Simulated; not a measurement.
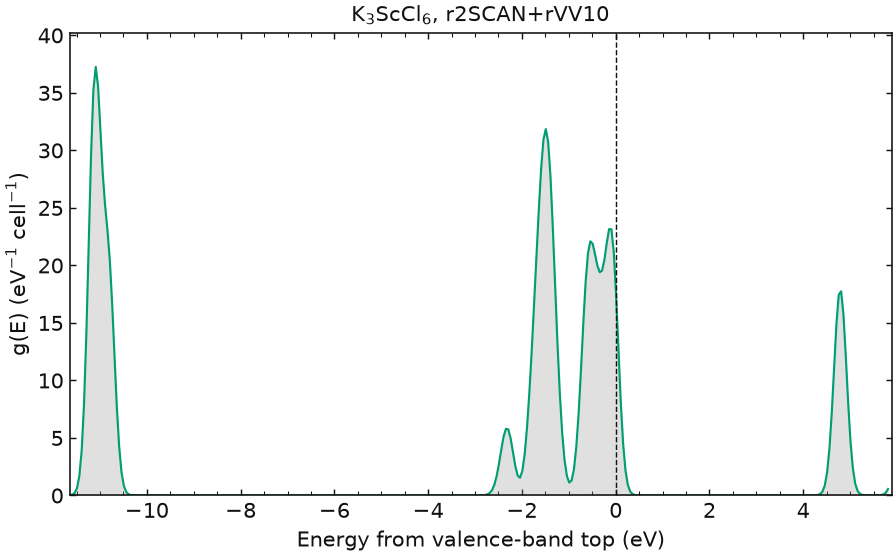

Density of states of K3ScCl6, space group R3, 10 atoms in the cell, Na3GdBr6-146 type type. DFT, r2SCAN+rVV10, plane waves, PAW, no spin polarisation, 6×6×6 k mesh, 500 eV cutoff. Energies are counted from the top of the valence band. The curve is built from the levels of the k mesh with Gaussians 0.3 eV wide, which also blur the band edges.

There is a gap; over the k points computed it is 4.70 eV. The upper group of valence states starts about 2.5 eV under the valence-band top, with a gap beneath it; it holds about 36 electrons a cell.

Cost: the r2SCAN+rVV10 single point behind this (10 atoms in its input) took 86 s of wall time on 4 threads of AMD EPYC (Zen 3), with a peak memory of 1.8 GiB. The host was shared, so the time is rough. The program was a development build.
